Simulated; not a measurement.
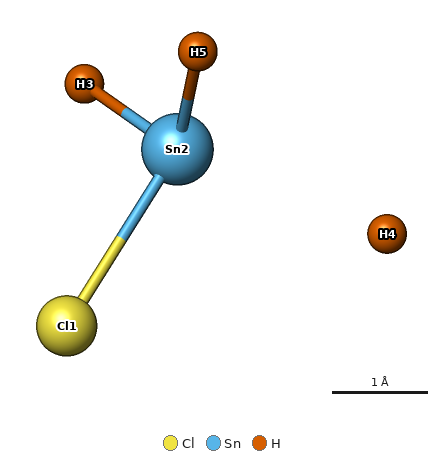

Fig. 1: The input geometry (ball-and-stick view, seen at a tilt; atoms are numbered from 1 in the order of the input). Sticks mark near contacts. Bond lengths as drawn: Cl–Sn 2.33 Å and H–Sn 1.70 Å.

**SnH₃Cl: single-point calculation**

System: SnH₃Cl.
Method: CCSD(T)/STO-3G, UHF.

A bond length was changed on purpose from its optimised value.

Input:
```yaml
basis:
  gaussian: {orbitals: STO-3G}
crystal:
  periodic: [false, false, false]
  atoms:
    - {symbol: Cl, position_ang: [-2.016303, 1.157262, 0.925598]}
    - {symbol: Sn, position_ang: [-0.008003, 0.780362, -0.201802]}
    - {symbol: H, position_ang: [-0.297403, 1.187762, -1.826702]}
    - {symbol: H, position_ang: [0.522700, -1.694200, 0.111100]}
    - {symbol: H, position_ang: [1.141297, 1.794762, 0.533098]}
magnetization: {spin_polarized: true}
correlation: {method: ccsd_t, frozen_orbitals: {Cl: 5, H: 0, Sn: 18}}
accuracy: high
scf: {omitted_lower_state_checks: [cluster_reference, increment]}
```

Hardware: 1 thread of Arm Neoverse V1, 24 GiB of memory available, shared host.

Run as:
```bash
dft run molecule.yaml --threads 1 --pin off --max-ram 2610MiB --events-out events.jsonl --progress --plain --runs-dir runs
```

Output:
```
Functional definition: HF
  name "HF"
  exchange = exact_x
  correlation = 0
these checks for a lower state are left out or cut short: cluster_reference, increment
707 factors; integrals over basis functions are off by at most 1.6e-8 eV
mean field evaluation 1: about -174683.5953 eV, gradient 9.0e0 eV
mean field evaluation 2: about -174683.5907 eV, gradient 8.9e0 eV
mean field evaluation 4: about -174684.8468 eV, gradient 4.6e-1 eV
mean field evaluation 8: about -174684.8482 eV, gradient 7.3e-6 eV
mean field evaluation 16: about -174684.8482 eV, gradient 7.3e-6 eV
mean field evaluation 32: about -174685.5250 eV, gradient 2.3e-8 eV
mean field -174685.52499465 eV, -6419.5746374519 hartree, gradient 2.7e-8 eV, S^2 0.623936; 4 other end points of the search recorded, 0 dependent functions left out
23 core orbitals not correlated: weight in the atoms' cores, before any rotation towards them, 1.000 or more for the frozen orbitals, at most 0.000 for the correlated occupied ones
reference -174685.52499465 eV, -6419.5746374519 hartree; 12, 12 occupied and 4, 4 virtual orbitals, 707 factors
second order -0.90431784 eV of doubles, -0.00000000 eV of singles
cycle   1  -1.21650183 eV  change   -3.1e-1 eV  update   6.6e-2
cycle   2  -1.45601637 eV  change   -2.4e-1 eV  update   4.7e-2
cycle   3  -1.63368548 eV  change   -1.8e-1 eV  update   4.0e-2
cycle   4  -2.04270761 eV  change   -4.1e-1 eV  update   3.1e-2
cycle   5  -2.01153904 eV  change    3.1e-2 eV  update   1.6e-2
cycle   6  -2.07060732 eV  change   -5.9e-2 eV  update   7.6e-3
cycle   7  -2.05958573 eV  change    1.1e-2 eV  update   1.6e-3
cycle   8  -2.06177812 eV  change   -2.2e-3 eV  update   4.7e-4
cycle   9  -2.06277560 eV  change   -1.0e-3 eV  update   1.7e-4
cycle  10  -2.06250727 eV  change    2.7e-4 eV  update   5.1e-5
cycle  11  -2.06269717 eV  change   -1.9e-4 eV  update   2.4e-5
cycle  12  -2.06260943 eV  change    8.8e-5 eV  update   1.4e-5
cycle  13  -2.06259879 eV  change    1.1e-5 eV  update   3.5e-6
cycle  14  -2.06260163 eV  change   -2.8e-6 eV  update   1.0e-6
cycle  15  -2.06260255 eV  change   -9.2e-7 eV  update   3.9e-7
cycle  16  -2.06260251 eV  change    3.5e-8 eV  update   1.2e-7
cycle  17  -2.06260218 eV  change    3.3e-7 eV  update   7.5e-8
cycle  18  -2.06260246 eV  change   -2.8e-7 eV  update   6.3e-8
cycle  19  -2.06260238 eV  change    8.1e-8 eV  update   2.4e-8
cycle  20  -2.06260186 eV  change    5.2e-7 eV  update   1.6e-7
cycle  21  -2.06260144 eV  change    4.2e-7 eV  update   9.8e-8
cycle  22  -2.06260109 eV  change    3.5e-7 eV  update   7.1e-8
cycle  23  -2.06260067 eV  change    4.2e-7 eV  update   4.9e-8
cycle  24  -2.06260057 eV  change    1.0e-7 eV  update   1.7e-8
cycle  25  -2.06260055 eV  change    1.3e-8 eV  update   6.5e-9
cycle  26  -2.06260055 eV  change    5.0e-9 eV  update   2.6e-9
cycle  27  -2.06260055 eV  change   -1.3e-9 eV  update  9.8e-10
perturbative correction -0.03885886 eV, -0.0014280367 hartree
Total energy: -174687.62645406 eV, -6419.6518646607 hartree
Checks for a lower state left out: cluster_reference, increment
```

Summary:

| quantity | value |
| --- | --- |
| outcome | converged |
| total energy | −6419.651865 hartree |
| SCF energy | −6419.574637 hartree |
| MP2 energy | −6419.607871 hartree |
| CCSD energy | −6419.650437 hartree |
| correlation energy | −0.077227 hartree |
| (T) correction | −0.001428 hartree |
| basis functions | 39 |
| T1 diagnostic | 0.058 |
| ⟨S²⟩ | 0.624 |
| SCF solution under orbital rotations | stable |
| wall time | 2.1 s |
| peak memory | 0.13 GiB |

⟨S²⟩ is 0.62 against 0.00 for a pure state: the solution is spin-contaminated.
